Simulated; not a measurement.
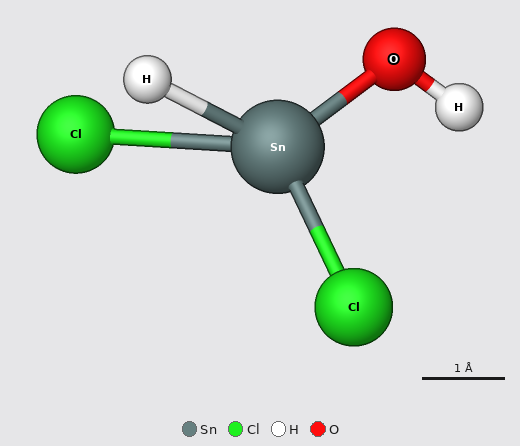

**Figure 1.** The input geometry (ball-and-stick view, seen at a tilt). Sticks mark near contacts. Bond lengths as drawn: Cl–Sn 2.41 to 2.61 Å, H–O 1.01 Å, H–Sn 1.94 Å and O–Sn 1.96 Å.

SnH2Cl2O: geometry relaxation

SnH2Cl2O, computed with RKS PBE/def2-SVP.

The input holds or restrains some coordinates. It belongs to a series of runs on one base structure; here: pulled along the bonds that form and break, towards end B.

Log:
```
The last accepted step is kept in [file] (removed where the run ends without a failure and the disk answers)
Engine: dft, aarch64-unknown-linux-gnu
Functional definition: PBE
  parameter kappa = 0.804
  parameter beta = 0.06672455060314922
  exchange = pbe_x(kappa = kappa, mu = beta*pi^2/3)
  correlation = pbe_c(beta = beta)
940 factors; their error is unknown
mean field evaluation 1: about -32927.7597 eV, gradient 5.9e1 eV
mean field evaluation 2: about -32807.0034 eV, gradient 1.9e2 eV
mean field evaluation 4: about -32932.0930 eV, gradient 2.7e1 eV
mean field evaluation 8: about -32934.6826 eV, gradient 4.1e-1 eV
mean field evaluation 16: about -32934.6519 eV, gradient 1.3e-3 eV
mean field -32934.65191466 eV, -1210.3261339549 hartree, gradient 6.2e-5 eV, S^2 0.000000; 0 other end points of the search recorded, 0 dependent functions left out
the calculation of the forces begins
reference -32934.65195003 eV, -1210.3261352548 hartree; 33, 33 occupied and 53, 53 virtual orbitals, 940 factors
relax step   1: F+E_penalty+E_count = -32934.65191466 eV  Δ(F+E_penalty+E_count) = +0.000e0 eV  max|allowed force component| = 2.408e0 eV/Å  E_restraint = 33.69885146 eV  max|allowed force component, restraints' pulls added| = 4.464e1 eV/Å  Δτ_max = 0.0000 Å  (28 SCF iters, accepted)
  distance Cl 1 - H 2 = 1.8666 Å
  distance Sn 0 - Cl 1 = 2.6100 Å
  distance Sn 0 - H 2 = 1.9401 Å
these checks for a lower state are left out or cut short: starts, cluster_reference, orbital_swaps, neighbouring_geometries, increment
940 factors; their error is unknown
mean field -32934.13636244 eV, -1210.3071877604 hartree, gradient 2.3e-5 eV, S^2 0.000000; 0 other end points of the search recorded, 0 dependent functions left out
[... from here on the field's lines of each further geometry are left out, up to the last ...]
relax step   2: F+E_penalty+E_count = -32934.13636244 eV  Δ(F+E_penalty+E_count) = +5.156e-1 eV  max|allowed force component| = 4.673e0 eV/Å  E_restraint = 18.83589530 eV  max|allowed force component, restraints' pulls added| = 2.982e1 eV/Å  Δτ_max = 0.1950 Å  (37 SCF iters, accepted)
relax step   3: F+E_penalty+E_count = -32933.86491731 eV  Δ(F+E_penalty+E_count) = +2.714e-1 eV  max|allowed force component| = 5.951e0 eV/Å  E_restraint = 7.26677470 eV  max|allowed force component, restraints' pulls added| = 1.546e1 eV/Å  Δτ_max = 0.1949 Å  (37 SCF iters, accepted)
relax step   4: F+E_penalty+E_count = -32934.51036920 eV  Δ(F+E_penalty+E_count) = -6.455e-1 eV  max|allowed force component| = 5.542e0 eV/Å  E_restraint = 1.31184162 eV  max|allowed force component, restraints' pulls added| = 7.326e0 eV/Å  Δτ_max = 0.1949 Å  (31 SCF iters, accepted)
relax step   5: F+E_penalty+E_count = -32935.82303467 eV  Δ(F+E_penalty+E_count) = -1.313e0 eV  max|allowed force component| = 2.600e0 eV/Å  E_restraint = 0.04744006 eV  max|allowed force component, restraints' pulls added| = 1.679e0 eV/Å  Δτ_max = 0.1988 Å  (30 SCF iters, accepted)
relax step   6: F+E_penalty+E_count = -32936.34592075 eV  Δ(F+E_penalty+E_count) = -5.229e-1 eV  max|allowed force component| = 1.274e0 eV/Å  E_restraint = 0.00691236 eV  max|allowed force component, restraints' pulls added| = 9.576e-1 eV/Å  Δτ_max = 0.1945 Å  (31 SCF iters, accepted)
relax step   7: F+E_penalty+E_count = -32936.47676771 eV  Δ(F+E_penalty+E_count) = -1.308e-1 eV  max|allowed force component| = 1.098e0 eV/Å  E_restraint = 0.01700896 eV  max|allowed force component, restraints' pulls added| = 5.746e-1 eV/Å  Δτ_max = 0.1972 Å  (29 SCF iters, accepted)
relax step   8: F+E_penalty+E_count = -32936.50302258 eV  Δ(F+E_penalty+E_count) = -2.625e-2 eV  max|allowed force component| = 1.103e0 eV/Å  E_restraint = 0.01416776 eV  max|allowed force component, restraints' pulls added| = 7.483e-1 eV/Å  Δτ_max = 0.1796 Å  (29 SCF iters, accepted)
relax step   9: F+E_penalty+E_count = -32936.53700685 eV  Δ(F+E_penalty+E_count) = -3.398e-2 eV  max|allowed force component| = 1.021e0 eV/Å  E_restraint = 0.01462607 eV  max|allowed force component, restraints' pulls added| = 3.117e-1 eV/Å  Δτ_max = 0.2000 Å  (30 SCF iters, accepted)
relax step  10: F+E_penalty+E_count = -32936.54677490 eV  Δ(F+E_penalty+E_count) = -9.768e-3 eV  max|allowed force component| = 9.488e-1 eV/Å  E_restraint = 0.01702193 eV  max|allowed force component, restraints' pulls added| = 1.434e-1 eV/Å  Δτ_max = 0.0755 Å  (29 SCF iters, accepted)
relax step  11: F+E_penalty+E_count = -32936.50079096 eV  Δ(F+E_penalty+E_count) = +4.598e-2 eV  max|allowed force component| = 1.397e0 eV/Å  E_restraint = 0.01286518 eV  max|allowed force component, restraints' pulls added| = 1.453e0 eV/Å  Δτ_max = 0.1951 Å  (30 SCF iters, rejected (line search))
relax step  12: F+E_penalty+E_count = -32936.55251272 eV  Δ(F+E_penalty+E_count) = -5.738e-3 eV  max|allowed force component| = 1.012e0 eV/Å  E_restraint = 0.01494704 eV  max|allowed force component, restraints' pulls added| = 2.109e-1 eV/Å  Δτ_max = 0.0928 Å  (27 SCF iters, accepted)
the calculation of the forces begins
reference -32936.55726792 eV, -1210.3961543957 hartree; 33, 33 occupied and 53, 53 virtual orbitals, 940 factors
relax step  13: F+E_penalty+E_count = -32936.55723243 eV  Δ(F+E_penalty+E_count) = -4.720e-3 eV  max|allowed force component| = 9.983e-1 eV/Å  E_restraint = 0.01595020 eV  max|allowed force component, restraints' pulls added| = 2.462e-2 eV/Å  Δτ_max = 0.0536 Å  (25 SCF iters, accepted)
  distance Cl 1 - H 2 = 1.3377 Å
  distance Sn 0 - Cl 1 = 3.6072 Å
  distance Sn 0 - H 2 = 2.9431 Å
```

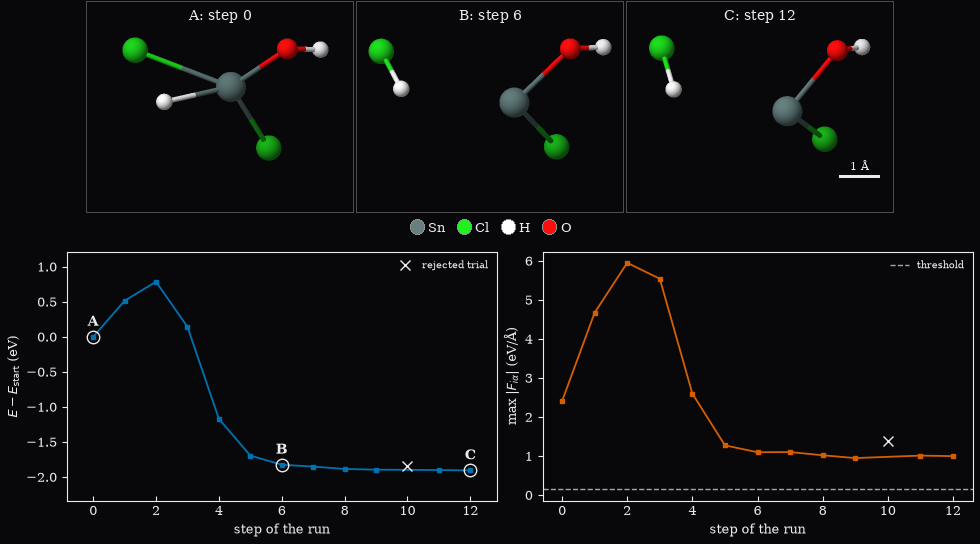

**Figure 2.** Frames of the restrained relaxation (ball-and-stick view, seen at a tilt) above the curves, on which the letters mark them (the first geometry is step 0 here and step 1 in the log).

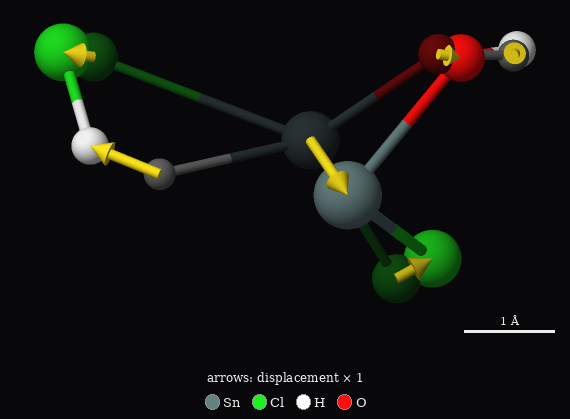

**Figure 3.** Start (faint) and end (solid) with the displacements as yellow arrows, at true length (ball-and-stick view, seen at a tilt). The two geometries are laid on each other by the best rigid fit. The atom that moves furthest after the best rigid fit is Sn1 (0.89 Å). By element the largest moves are Sn 0.89 Å, H 0.86 Å, Cl 0.47 Å, O 0.28 Å. Distances before and after: Sn1–H3 1.940 → 2.943 Å, Sn1–Cl2 2.610 → 3.607 Å, Cl2–H3 1.867 → 1.338 Å, Sn1–O4 1.959 → 2.017 Å. New bonds form: Cl2–H3 (1.87 → 1.34 Å). Bonds break: Sn1–Cl2 (2.61 → 3.61 Å), Sn1–H3 (1.94 → 2.94 Å). Among the angles that change: O4–Sn1–Cl6 109.5° → 96.6°. The energy falls by 1.905 eV in 12 geometry steps. Largest force component: 2.4 eV/Å at the start, 1 eV/Å at the end. The line search rejected the trial step at point 10 (counted from 0) and went back. (Atoms are counted from 1 in the order of the input.)

```
940 factors; their error is unknown
mean field -32936.55723243 eV, -1210.3961530913 hartree, gradient 8.7e-5 eV, S^2 0.000000; 1 other end points of the search recorded, 0 dependent functions left out
the calculation of the forces begins
reference -32936.55726792 eV, -1210.3961543957 hartree; 33, 33 occupied and 53, 53 virtual orbitals, 940 factors
Total energy: -32936.55726792 eV, -1210.3961543957 hartree
Atom 0 at     0.107275    -0.012532    -0.883970 Å, force    -0.031872    -0.003725     0.005475 eV/Å
Atom 1 at     1.877128     0.083976     2.257714 Å, force     0.286772    -0.116372    -0.998287 eV/Å
Atom 2 at     2.354126    -0.060132     1.016329 Å, force    -0.273410     0.109710     0.972122 eV/Å
Atom 3 at    -1.176043     1.539032    -0.768986 Å, force     0.004063    -0.004036     0.003962 eV/Å
Atom 4 at    -2.098894     1.218370    -0.694384 Å, force    -0.000962     0.005192     0.003255 eV/Å
Atom 5 at    -1.571292    -1.767314    -0.829803 Å, force     0.015408     0.009231     0.013472 eV/Å
Dipole moment:     0.429160     0.066969    -0.139179 e Å
```

Trajectory as extended XYZ (Å, eV, eV/Å), 13 frames, from step=1 to step=13:
```
6
Properties=species:S:1:pos:R:3:forces:R:3 step=1 energy=-32934.65192
Sn    0.0000    0.0000    0.0000    2.4077  -1.0433  -0.9258
Cl    1.5152    0.0000    2.1251    0.0533   0.0416   1.0042
H     1.9164    0.0000    0.3021   -1.1010   0.0081  -0.3030
O    -0.9232    1.5994   -0.6527   -2.1538   0.5522  -0.2633
H    -1.8810    1.3686   -0.8751    1.1175   0.4647   0.2169
Cl   -1.1351   -1.9666   -0.8025   -0.3236  -0.0232   0.2712
6
Properties=species:S:1:pos:R:3:forces:R:3 step=2 energy=-32934.13636
Sn   -0.1590   -0.0100   -0.1124    4.6734  -1.7756   0.8829
Cl    1.5994    0.0002    2.1562    0.7835   0.0351  -0.8729
H     2.0086    0.0000    0.3889   -1.4746  -0.0008   1.5790
O    -0.9373    1.6106   -0.6572   -2.9984   2.4647  -0.9985
H    -1.8794    1.3715   -0.8753    0.3586   0.7980  -0.1101
Cl   -1.1400   -1.9708   -0.8032   -1.3424  -1.5214  -0.4804
6
Properties=species:S:1:pos:R:3:forces:R:3 step=3 energy=-32933.86492
Sn   -0.3080   -0.0286   -0.2366    5.9505  -1.7207   2.3123
Cl    1.7208    0.0018    2.1584    1.2116   0.0257  -2.3913
H     2.0894    0.0016    0.5370   -1.2636  -0.0077   3.0172
O    -0.9650    1.6410   -0.6688   -2.9481   3.8544  -1.3105
H    -1.8849    1.3818   -0.8796   -0.6896   1.0800  -0.4361
Cl   -1.1600   -1.9962   -0.8136   -2.2608  -3.2317  -1.1916
6
Properties=species:S:1:pos:R:3:forces:R:3 step=4 energy=-32934.51037
Sn   -0.4067   -0.0523   -0.3495    5.5424  -0.6763   2.3005
Cl    1.8649    0.0054    2.1496    0.8875   0.0159  -2.4526
H     2.1613    0.0048    0.7182   -0.7521  -0.0040   2.8072
O    -1.0095    1.7002   -0.6897   -1.9472   2.9941  -0.8840
H    -1.9102    1.4081   -0.8912   -1.3882   1.1444  -0.5559
Cl   -1.2075   -2.0648   -0.8405   -2.3424  -3.4741  -1.2151
6
Properties=species:S:1:pos:R:3:forces:R:3 step=5 energy=-32935.82304
Sn   -0.3540   -0.0809   -0.4451    2.5997   0.1451   0.7144
Cl    2.0334    0.0117    2.2039    0.2281   0.0037  -0.7722
H     2.2614    0.0048    0.8899   -0.1570   0.0025   0.9027
O    -1.1046    1.7627   -0.7266   -0.6597  -0.0831  -0.1536
H    -2.0145    1.4894   -0.9278   -0.9196   0.7286  -0.3082
Cl   -1.3294   -2.1863   -0.8974   -1.0915  -0.7968  -0.3831
6
Properties=species:S:1:pos:R:3:forces:R:3 step=6 energy=-32936.34592
Sn   -0.1644   -0.0818   -0.4884    0.0794   0.3438  -0.1239
Cl    2.1305    0.0086    2.2952    0.2436  -0.0133  -1.2001
H     2.3826   -0.0078    0.9701   -0.2001   0.0175   1.2745
O    -1.2186    1.6826   -0.7540   -0.0854  -0.9576   0.0107
H    -2.1577    1.5160   -0.9886    0.0506   0.1545   0.0097
Cl   -1.4802   -2.1163   -0.9375   -0.0881   0.4552   0.0291
6
Properties=species:S:1:pos:R:3:forces:R:3 step=7 energy=-32936.47677
Sn   -0.0507   -0.0727   -0.5530   -0.5933   0.2837  -0.2310
Cl    2.1438    0.0134    2.3272    0.2258  -0.0104  -1.0459
H     2.4453    0.0011    1.0208   -0.1905   0.0136   1.0983
O    -1.2525    1.5854   -0.7759    0.1648  -0.5746   0.0461
H    -2.2030    1.4277   -0.9712    0.2281  -0.0839   0.0557
Cl   -1.5906   -1.9535   -0.9509    0.1652   0.3715   0.0767
6
Properties=species:S:1:pos:R:3:forces:R:3 step=8 energy=-32936.50302
Sn   -0.0204   -0.0490   -0.5133   -0.4467   0.0700  -0.1915
Cl    2.1845   -0.0092    2.3374    0.2298   0.0324  -1.0286
H     2.4728    0.0270    1.0285   -0.1794  -0.0288   1.1031
O    -1.2816    1.5220   -0.7392   -0.2197  -0.0950  -0.1506
H    -2.1955    1.3025   -1.0489    0.4947  -0.0436   0.2338
Cl   -1.6674   -1.7919   -0.9676    0.1214   0.0650   0.0338
6
Properties=species:S:1:pos:R:3:forces:R:3 step=9 energy=-32936.53701
Sn    0.0379   -0.0061   -0.6825   -0.0510   0.0062  -0.0935
Cl    2.0601    0.1030    2.3076    0.2389  -0.1734  -0.9925
H     2.4229   -0.1136    1.0372   -0.2167   0.1714   1.0205
O    -1.2501    1.5413   -0.7844    0.3117   0.1320   0.0635
H    -2.1781    1.2582   -0.8547   -0.2786  -0.1313  -0.0297
Cl   -1.6005   -1.7813   -0.9263   -0.0043  -0.0048   0.0316
6
Properties=species:S:1:pos:R:3:forces:R:3 step=10 energy=-32936.54678
Sn    0.0668   -0.0060   -0.7522   -0.0225  -0.0066  -0.0419
Cl    2.0084    0.1362    2.2864    0.2281  -0.2053  -0.9388
H     2.3966   -0.1341    1.0366   -0.2096   0.1997   0.9488
O    -1.2292    1.5353   -0.7507    0.1434   0.1193   0.0035
H    -2.1570    1.2385   -0.8150   -0.1299  -0.0809   0.0142
Cl   -1.5934   -1.7686   -0.9082   -0.0095  -0.0262   0.0143
6
Properties=species:S:1:pos:R:3:forces:R:3 step=11 energy=-32936.50079 accepted=F
Sn    0.1352    0.0160   -0.9196   -0.2385  -0.0420   0.0038
Cl    1.8736    0.1845    2.2561    0.4410  -0.4138  -1.3971
H     2.3492   -0.1847    1.0387   -0.4309   0.3983   1.3605
O    -1.1859    1.5364   -0.7958   -1.2122  -0.4044   0.2910
H    -2.1236    1.1901   -0.6290    1.3275   0.4196  -0.2889
Cl   -1.5563   -1.7409   -0.8535    0.1133   0.0423   0.0308
6
Properties=species:S:1:pos:R:3:forces:R:3 step=12 energy=-32936.55251
Sn    0.0976   -0.0077   -0.8398   -0.0828  -0.0069  -0.0057
Cl    1.9232    0.1092    2.2684    0.2788  -0.1666  -1.0124
H     2.3729   -0.0959    1.0243   -0.2650   0.1592   0.9974
O    -1.1947    1.5393   -0.7594   -0.1754  -0.0558  -0.0036
H    -2.1270    1.2244   -0.7396    0.2109   0.0491   0.0111
Cl   -1.5797   -1.7678   -0.8570    0.0335   0.0210   0.0131
6
Properties=species:S:1:pos:R:3:forces:R:3 step=13 energy=-32936.55723
Sn    0.1073   -0.0125   -0.8840   -0.0319  -0.0037   0.0055
Cl    1.8771    0.0840    2.2577    0.2868  -0.1164  -0.9983
H     2.3541   -0.0601    1.0163   -0.2734   0.1097   0.9721
O    -1.1760    1.5390   -0.7690    0.0041  -0.0040   0.0040
H    -2.0989    1.2184   -0.6944   -0.0010   0.0052   0.0033
Cl   -1.5713   -1.7673   -0.8298    0.0154   0.0092   0.0135
```

This output came from the following input.

Input:
```yaml
crystal:
  periodic: [false, false, false]
  atoms:
    - { symbol: Sn, position_ang: [0.0, 0.0, 0.0] }
    - { symbol: Cl, position_ang: [1.5152, 0.0, 2.1251] }
    - { symbol: H, position_ang: [1.9164, 0.0, 0.3021] }
    - { symbol: O, position_ang: [-0.9232, 1.5994, -0.6527] }
    - { symbol: H, position_ang: [-1.881, 1.3686, -0.8751] }
    - { symbol: Cl, position_ang: [-1.1351, -1.9666, -0.8025] }
basis:
  gaussian: { orbitals: def2-SVP }
hamiltonian:
  xc: pbe
relax:
  f_tol: 0.15
  max_steps: 25
  restrain:
    - { distance: [1, 2], at: 1.37, k: 30.0 }
    - { distance: [0, 1], at: 3.61, k: 30.0 }
    - { distance: [0, 2], at: 2.94, k: 30.0 }
```

Launched with:
```bash
dft run input.yaml --threads 2 --pin off --max-ram 3072MiB --backend cpu --events-out ev --progress --plain --runs-dir out
```

Results in brief:

```json
{"quantity": "outcome", "value": "converged under the restraints of the input"}
{"quantity": "total energy", "value": "−32936.5573 eV"}
{"quantity": "mean-field energy", "value": "−32936.5573 eV"}
{"quantity": "largest force (length of the vector) at the end, held atoms and coordinates included", "value": "1.045 eV/Å"}
{"quantity": "hardware", "value": "2 threads of Arm Neoverse V1, 24 GiB of memory available, shared host"}
{"quantity": "wall time", "value": "21 s (CPU time 40 s)"}
{"quantity": "peak memory", "value": "0.12 GiB"}
```
